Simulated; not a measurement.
Geometry relaxation, with input and output: CH₅BrInN

- system: CH₅BrInN
- method: RKS B3LYP-D4/def2-SVP

The input holds or restrains some coordinates. It belongs to a series of runs on one base structure; here: pulled along the bonds that form and break, towards end B. Figures and captions count atoms from 1; the log counts them from 0 in places.

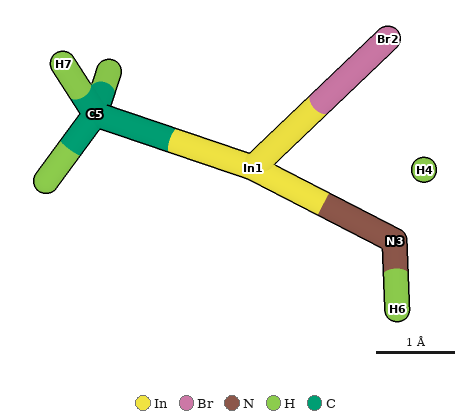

*The input geometry (stick view, seen at a tilt; atoms are numbered from 1 in the order of the input). Sticks mark near contacts.*

Bond lengths as drawn: Br–In 3.06 Å, C–H 1.09 Å, C–In 2.29 Å, H–N 1.02 Å and In–N 2.06 Å.

**Results in brief**

| quantity | value |
| --- | --- |
| outcome | converged under the restraints of the input |
| total energy | −77819.4604 eV |
| mean-field energy | −77819.1779 eV |
| largest force (length of the vector) at the end, held atoms and coordinates included | 0.695 eV/Å |
| hardware | 2 threads of Intel Xeon (Sapphire Rapids), 64 GiB of memory available, shared host |
| wall time | 26 s (CPU time 45 s) |
| peak memory | 0.3 GiB |

**Input**
```yaml
crystal:
  periodic: [false, false, false]
  atoms:
    - { symbol: In, position_ang: [-0.1539, -0.2016, 0.0787] }
    - { symbol: Br, position_ang: [2.4201, -1.2021, 1.3932] }
    - { symbol: "N", position_ang: [-0.475, -2.1988, 0.487] }
    - { symbol: H, position_ang: [0.731, -2.2121, 1.0526] }
    - { symbol: C, position_ang: [-0.3374, 1.8326, -0.9487] }
    - { symbol: H, position_ang: [-1.1286, -2.4027, 1.2416] }
    - { symbol: H, position_ang: [0.3597, 2.5006, -0.4503] }
    - { symbol: H, position_ang: [-1.3598, 2.1927, -0.8638] }
    - { symbol: H, position_ang: [-0.0561, 1.6915, -1.9903] }
basis:
  gaussian: { orbitals: def2-SVP }
hamiltonian:
  xc: b3lyp
  dispersion: d4
relax:
  f_tol: 0.15
  max_steps: 25
  restrain:
    - { distance: [3, 1], at: 1.51, k: 30.0 }
    - { distance: [0, 1], at: 3.92, k: 30.0 }
    - { distance: [3, 2], at: 2.32, k: 30.0 }
```

Launched with:
```bash
dft run input.yaml --threads 2 --pin off --max-ram 3072MiB --backend cpu --events-out ev --progress --plain --runs-dir out
```

**Output**
```
The last accepted step is kept in [file] (removed where the run ends without a failure and the disk answers)
Engine: dft, x86_64-unknown-linux-gnu
Functional definition: B3LYP
  parameter a0 = 0.2
  parameter ax = 0.72
  parameter ac = 0.81
  exchange = (1 - a0 - ax)*slater_x + ax*b88_x + a0*exact_x
  correlation = (1 - ac)*vwn_rpa_c + ac*lyp_c
1294 factors; integrals over basis functions are off by at most 3.9e-4 eV
mean field evaluation 1: about -77806.6265 eV, gradient 7.5e1 eV
mean field evaluation 2: about -77745.0692 eV, gradient 1.4e2 eV
mean field evaluation 4: about -77819.8220 eV, gradient 1.2e1 eV
mean field evaluation 8: about -77820.2774 eV, gradient 3.8e-1 eV
mean field evaluation 16: about -77820.2778 eV, gradient 8.6e-5 eV
mean field -77820.27781332 eV, -2859.8424611608 hartree, gradient 8.6e-5 eV, S^2 0.000000; 0 other end points of the search recorded, 0 dependent functions left out
the calculation of the forces begins
reference -77820.27809423 eV, -2859.8424714840 hartree; 37, 37 occupied and 74, 74 virtual orbitals, 1294 factors
relax step   1: F+E_penalty+E_count = -77820.56419943 eV  Δ(F+E_penalty+E_count) = +0.000e0 eV  max|allowed force component| = 3.552e0 eV/Å  E_restraint = 29.33356603 eV  max|allowed force component, restraints' pulls added| = 3.576e1 eV/Å  Δτ_max = 0.0000 Å  (27 SCF iters, accepted)
  distance H 3 - Br 1 = 1.9973 Å
  distance In 0 - Br 1 = 3.0585 Å
  distance H 3 - N 2 = 1.3321 Å
these checks for a lower state are left out or cut short: starts, cluster_reference, orbital_swaps, neighbouring_geometries, increment
1294 factors; integrals over basis functions are off by at most 3.9e-4 eV
mean field -77819.22391160 eV, -2859.8037309867 hartree, gradient 1.7e-5 eV, S^2 0.000000; 0 other end points of the search recorded, 0 dependent functions left out
the calculation of the forces begins
reference -77819.22419451 eV, -2859.8037413837 hartree; 37, 37 occupied and 74, 74 virtual orbitals, 1294 factors
relax step   2: F+E_penalty+E_count = -77819.52553180 eV  Δ(F+E_penalty+E_count) = +1.039e0 eV  max|allowed force component| = 2.889e0 eV/Å  E_restraint = 13.75871994 eV  max|allowed force component, restraints' pulls added| = 2.571e1 eV/Å  Δτ_max = 0.1949 Å  (35 SCF iters, accepted)
  distance H 3 - Br 1 = 1.8301 Å
  distance In 0 - Br 1 = 3.3381 Å
  distance H 3 - N 2 = 1.6300 Å
these checks for a lower state are left out or cut short: starts, cluster_reference, orbital_swaps, neighbouring_geometries, increment
1294 factors; integrals over basis functions are off by at most 4.9e-4 eV
mean field evaluation 32: about -77818.8736 eV, gradient 1.6e-5 eV
mean field -77818.87356652 eV, -2859.7908560427 hartree, gradient 1.5e-5 eV, S^2 0.000000; 0 other end points of the search recorded, 0 dependent functions left out
the calculation of the forces begins
reference -77818.87385148 eV, -2859.7908665146 hartree; 37, 37 occupied and 74, 74 virtual orbitals, 1294 factors
relax step   3: F+E_penalty+E_count = -77819.16789116 eV  Δ(F+E_penalty+E_count) = +3.576e-1 eV  max|allowed force component| = 2.317e0 eV/Å  E_restraint = 4.53320771 eV  max|allowed force component, restraints' pulls added| = 1.449e1 eV/Å  Δτ_max = 0.1950 Å  (37 SCF iters, accepted)
  distance H 3 - Br 1 = 1.6555 Å
  distance In 0 - Br 1 = 3.5473 Å
  distance H 3 - N 2 = 1.9430 Å
these checks for a lower state are left out or cut short: starts, cluster_reference, orbital_swaps, neighbouring_geometries, increment
1294 factors; integrals over basis functions are off by at most 8.5e-4 eV
mean field -77818.99788480 eV, -2859.7954246553 hartree, gradient 2.3e-5 eV, S^2 0.000000; 0 other end points of the search recorded, 0 dependent functions left out
the calculation of the forces begins
reference -77818.99817249 eV, -2859.7954352276 hartree; 37, 37 occupied and 74, 74 virtual orbitals, 1294 factors
relax step   4: F+E_penalty+E_count = -77819.28269156 eV  Δ(F+E_penalty+E_count) = -1.148e-1 eV  max|allowed force component| = 1.723e0 eV/Å  E_restraint = 0.32349244 eV  max|allowed force component, restraints' pulls added| = 3.217e0 eV/Å  Δτ_max = 0.1903 Å  (33 SCF iters, accepted)
  distance H 3 - Br 1 = 1.5042 Å
  distance In 0 - Br 1 = 3.7958 Å
  distance H 3 - N 2 = 2.2418 Å
these checks for a lower state are left out or cut short: starts, cluster_reference, orbital_swaps, neighbouring_geometries, increment
1294 factors; integrals over basis functions are off by at most 8.7e-4 eV
mean field -77819.13745083 eV, -2859.8005536122 hartree, gradient 9.1e-6 eV, S^2 0.000000; 0 other end points of the search recorded, 0 dependent functions left out
the calculation of the forces begins
reference -77819.13774089 eV, -2859.8005642716 hartree; 37, 37 occupied and 74, 74 virtual orbitals, 1294 factors
relax step   5: F+E_penalty+E_count = -77819.41819469 eV  Δ(F+E_penalty+E_count) = -1.355e-1 eV  max|allowed force component| = 5.968e-1 eV/Å  E_restraint = 0.00861259 eV  max|allowed force component, restraints' pulls added| = 5.592e-1 eV/Å  Δτ_max = 0.1932 Å  (31 SCF iters, accepted)
  distance H 3 - Br 1 = 1.4866 Å
  distance In 0 - Br 1 = 3.9189 Å
  distance H 3 - N 2 = 2.3148 Å
these checks for a lower state are left out or cut short: starts, cluster_reference, orbital_swaps, neighbouring_geometries, increment
1294 factors; integrals over basis functions are off by at most 8.4e-4 eV
mean field -77819.16733100 eV, -2859.8016516880 hartree, gradient 2.1e-5 eV, S^2 0.000000; 0 other end points of the search recorded, 0 dependent functions left out
the calculation of the forces begins
reference -77819.16761742 eV, -2859.8016622138 hartree; 37, 37 occupied and 74, 74 virtual orbitals, 1294 factors
relax step   6: F+E_penalty+E_count = -77819.44992081 eV  Δ(F+E_penalty+E_count) = -3.173e-2 eV  max|allowed force component| = 6.042e-1 eV/Å  E_restraint = 0.00764460 eV  max|allowed force component, restraints' pulls added| = 3.753e-1 eV/Å  Δτ_max = 0.2000 Å  (31 SCF iters, accepted)
  distance H 3 - Br 1 = 1.4881 Å
  distance In 0 - Br 1 = 3.9173 Å
  distance H 3 - N 2 = 2.3155 Å
these checks for a lower state are left out or cut short: starts, cluster_reference, orbital_swaps, neighbouring_geometries, increment
1294 factors; integrals over basis functions are off by at most 8.5e-4 eV
mean field -77819.17760817 eV, -2859.8020293670 hartree, gradient 2.1e-5 eV, S^2 0.000000; 0 other end points of the search recorded, 0 dependent functions left out
the calculation of the forces begins
reference -77819.17789523 eV, -2859.8020399164 hartree; 37, 37 occupied and 74, 74 virtual orbitals, 1294 factors
relax step   7: F+E_penalty+E_count = -77819.46012232 eV  Δ(F+E_penalty+E_count) = -1.020e-2 eV  max|allowed force component| = 6.048e-1 eV/Å  E_restraint = 0.01082948 eV  max|allowed force component, restraints' pulls added| = 1.410e-1 eV/Å  Δτ_max = 0.0585 Å  (30 SCF iters, accepted)
  distance H 3 - Br 1 = 1.4891 Å
  distance In 0 - Br 1 = 3.9157 Å
  distance H 3 - N 2 = 2.3036 Å
1294 factors; integrals over basis functions are off by at most 8.5e-4 eV
mean field evaluation 64: about -77802.3937 eV, gradient 8.2e1 eV
```

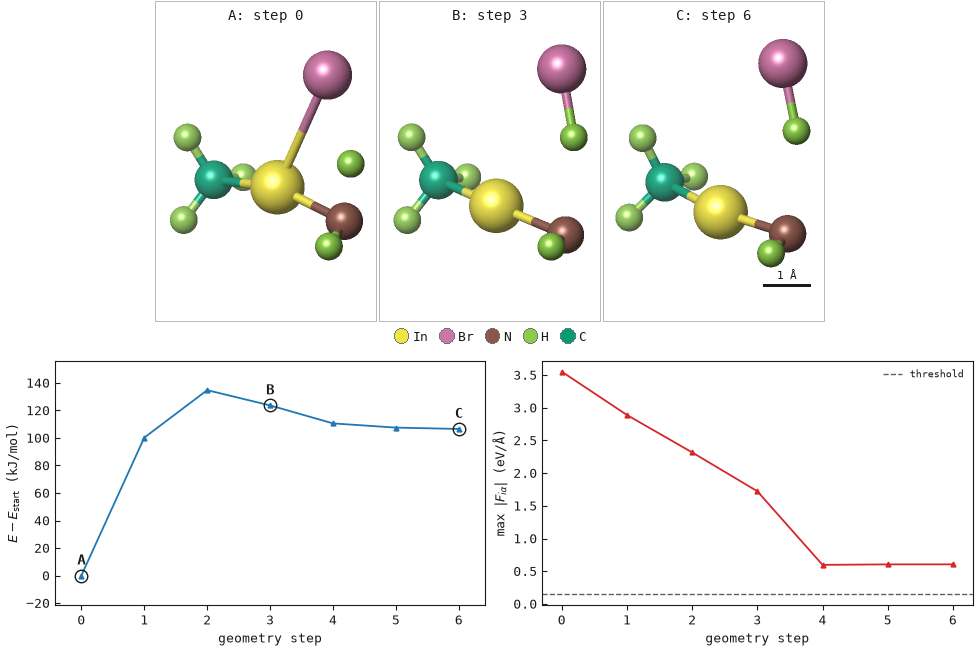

*Frames of the restrained relaxation (ball-and-stick view, seen at a tilt) above the curves, on which the letters mark them (the first geometry is step 0 here and step 1 in the log).*

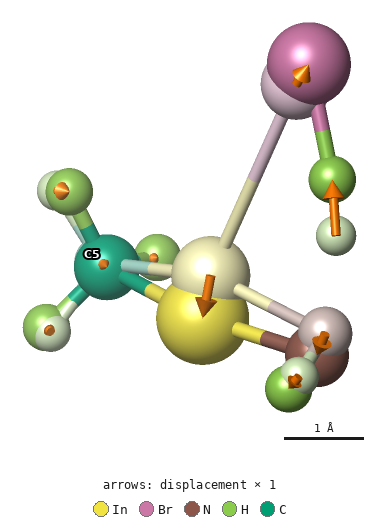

*Start (faint) and end (solid) with the displacements as orange arrows, at true length (ball-and-stick view, seen at a tilt). The two geometries are laid on each other by the best rigid fit.*

The atom that moves furthest after the best rigid fit is H4 (0.72 Å). By element the largest moves are H 0.72 Å, In 0.56 Å, Br 0.34 Å, N 0.34 Å, C 0.11 Å. Distances before and after: In1–Br2 3.058 → 3.916 Å, Br2–H4 1.997 → 1.489 Å, In1–C5 2.286 → 2.147 Å, In1–N3 2.064 → 1.934 Å. New bonds form: Br2–H4 (2.00 → 1.49 Å). Among the angles that change: N3–In1–C5 159.6° → 165.9°, In1–N3–H6 116.1° → 111.1°, In1–C5–H7 106.8° → 109.0°. After 6 geometry steps the energy has risen by 106.5 kJ/mol. Largest force component: 3.6 eV/Å at the start, 0.6 eV/Å at the end. (Atoms are counted from 1 in the order of the input.)

```
mean field -77819.17760817 eV, -2859.8020293671 hartree, gradient 2.1e-5 eV, S^2 0.000000; 1 other end points of the search recorded, 0 dependent functions left out
the calculation of the forces begins
reference -77819.17789523 eV, -2859.8020399164 hartree; 37, 37 occupied and 74, 74 virtual orbitals, 1294 factors
Total energy: -77819.46040938 eV, -2859.8124221200 hartree
Atom 0 at    -0.695867    -0.204697    -0.060965 Å, force    -0.030813     0.008095    -0.001319 eV/Å
Atom 1 at     2.688716    -1.358434     1.534836 Å, force    -0.604834    -0.274294    -0.204059 eV/Å
Atom 2 at    -0.762427    -2.099140     0.321266 Å, force     0.355568     0.030513     0.242382 eV/Å
Atom 3 at     1.388984    -1.964440     1.133694 Å, force     0.223019     0.243938     0.060209 eV/Å
Atom 4 at    -0.365674     1.736665    -0.916986 Å, force    -0.043893    -0.002842     0.016762 eV/Å
Atom 5 at    -1.316562    -2.288012     1.173063 Å, force     0.039881    -0.015319    -0.086686 eV/Å
Atom 6 at     0.389167     2.267435    -0.321106 Å, force     0.003794     0.004319    -0.006352 eV/Å
Atom 7 at    -1.312996     2.295476    -0.913255 Å, force     0.032162    -0.002862     0.006787 eV/Å
Atom 8 at    -0.013341     1.615247    -1.950549 Å, force     0.025116     0.008451    -0.027724 eV/Å
Dipole moment:    -0.467361     0.819426    -0.191416 e Å
```

**Trajectory as extended XYZ (Å, eV, eV/Å), 7 frames, from step=1 to step=7**
```
9
Properties=species:S:1:pos:R:3:forces:R:3 step=1 energy=-77820.56420
In   -0.1539   -0.2016    0.0787    0.4719   0.2282   0.0939
Br    2.4201   -1.2021    1.3932   -0.4087   0.6633  -0.4207
N    -0.4750   -2.1988    0.4870    3.5516   0.3834   1.0489
H     0.7310   -2.2121    1.0526   -3.4319  -0.3236  -1.4810
C    -0.3374    1.8326   -0.9487    0.2441  -1.1446   0.5641
H    -1.1286   -2.4027    1.2416   -0.3908   0.0733   0.2378
H     0.3597    2.5006   -0.4503    0.2448   0.2037   0.2030
H    -1.3598    2.1927   -0.8638   -0.3673   0.0116   0.0854
H    -0.0561    1.6915   -1.9903    0.0863  -0.0954  -0.3315
9
Properties=species:S:1:pos:R:3:forces:R:3 step=2 energy=-77819.52553
In   -0.2969   -0.1515    0.0075   -0.0019  -1.4162   0.7304
Br    2.4861   -1.3004    1.4491   -1.0522  -0.1101  -0.3858
N    -0.5693   -2.1873    0.4324    2.8887   1.2603   0.0138
H     0.9106   -2.1697    1.1153   -1.3471   0.4342  -0.9620
C    -0.3368    1.8277   -0.9465    0.1472  -0.6181   0.1930
H    -1.1375   -2.4028    1.2463   -0.6034   0.2488   0.4953
H     0.3612    2.5012   -0.4488    0.1704   0.0968   0.1730
H    -1.3618    2.1923   -0.8632   -0.2403   0.0940   0.0031
H    -0.0556    1.6906   -1.9921    0.0386   0.0103  -0.2607
9
Properties=species:S:1:pos:R:3:forces:R:3 step=3 energy=-77819.16789
In   -0.4123   -0.1283   -0.0384   -0.3876  -2.3168   1.0012
Br    2.5326   -1.3798    1.4930   -1.3624  -0.6176  -0.2973
N    -0.6736   -2.1755    0.3659    1.5651   1.6959  -0.3221
H     1.0908   -2.1301    1.1783    0.4135   0.7643  -0.3431
C    -0.3362    1.8242   -0.9465    0.0425  -0.2082  -0.0317
H    -1.1454   -2.3977    1.2536   -0.2698   0.4540   0.1364
H     0.3626    2.5012   -0.4471    0.1067  -0.0136   0.1476
H    -1.3631    2.1943   -0.8640   -0.1183   0.1692  -0.0727
H    -0.0554    1.6918   -1.9949    0.0103   0.0727  -0.2183
9
Properties=species:S:1:pos:R:3:forces:R:3 step=4 energy=-77819.28269
In   -0.5642   -0.1453   -0.0684   -0.1087  -1.7226   0.7174
Br    2.6021   -1.4710    1.5518   -0.6783  -0.3315  -0.1085
N    -0.7683   -2.1381    0.2982    0.5822   1.2974   0.1319
H     1.2678   -2.0891    1.2351    0.3429   0.3734  -0.1597
C    -0.3386    1.8184   -0.9492   -0.2030  -0.1791   0.0002
H    -1.1431   -2.3705    1.2467    0.0363   0.4716  -0.4509
H     0.3638    2.4938   -0.4426    0.0330  -0.2091   0.1475
H    -1.3634    2.2049   -0.8703    0.0069   0.2596  -0.1518
H    -0.0560    1.6971   -2.0013   -0.0114   0.0403  -0.1260
9
Properties=species:S:1:pos:R:3:forces:R:3 step=5 energy=-77819.41820
In   -0.6234   -0.1844   -0.0184   -0.0693   0.5482  -0.4861
Br    2.7037   -1.4889    1.5896   -0.5911  -0.2723  -0.1494
N    -0.7279   -2.0830    0.2851    0.2127  -0.2170   0.5968
H     1.3909   -2.0787    1.2173    0.2606   0.2881  -0.0391
C    -0.4062    1.7663   -0.9491   -0.0522   0.3062   0.3485
H    -1.2540   -2.2345    1.1667    0.0919  -0.1634  -0.1763
H     0.3549    2.3197   -0.3592   -0.2978  -0.0791  -0.2439
H    -1.3762    2.3163   -0.9418    0.4311  -0.2916   0.0949
H    -0.0617    1.6673   -1.9900    0.0140  -0.1191   0.0544
9
Properties=species:S:1:pos:R:3:forces:R:3 step=6 energy=-77819.44992
In   -0.7100   -0.2242   -0.0668    0.0208   0.3519  -0.0841
Br    2.6932   -1.3341    1.5244   -0.6042  -0.2507  -0.2238
N    -0.7803   -2.1057    0.3190    0.2964  -0.2020   0.3310
H     1.3913   -1.9167    1.1001    0.2274   0.1878   0.1057
C    -0.3559    1.7217   -0.9049   -0.1284   0.0425   0.0548
H    -1.3342   -2.2736    1.1765    0.0701  -0.0713  -0.1073
H     0.3955    2.2521   -0.3009   -0.0469  -0.0426  -0.0316
H    -1.3053    2.2829   -0.9133    0.1242  -0.0357   0.0103
H     0.0055    1.5976   -1.9341    0.0406   0.0201  -0.0551
9
Properties=species:S:1:pos:R:3:forces:R:3 step=7 energy=-77819.46012
In   -0.6959   -0.2047   -0.0610   -0.0308   0.0081  -0.0013
Br    2.6887   -1.3584    1.5348   -0.6048  -0.2743  -0.2041
N    -0.7624   -2.0991    0.3213    0.3556   0.0305   0.2424
H     1.3890   -1.9644    1.1337    0.2230   0.2439   0.0602
C    -0.3657    1.7367   -0.9170   -0.0439  -0.0028   0.0168
H    -1.3166   -2.2880    1.1731    0.0399  -0.0153  -0.0867
H     0.3892    2.2674   -0.3211    0.0038   0.0043  -0.0064
H    -1.3130    2.2955   -0.9133    0.0322  -0.0029   0.0068
H    -0.0133    1.6152   -1.9505    0.0251   0.0085  -0.0277
```
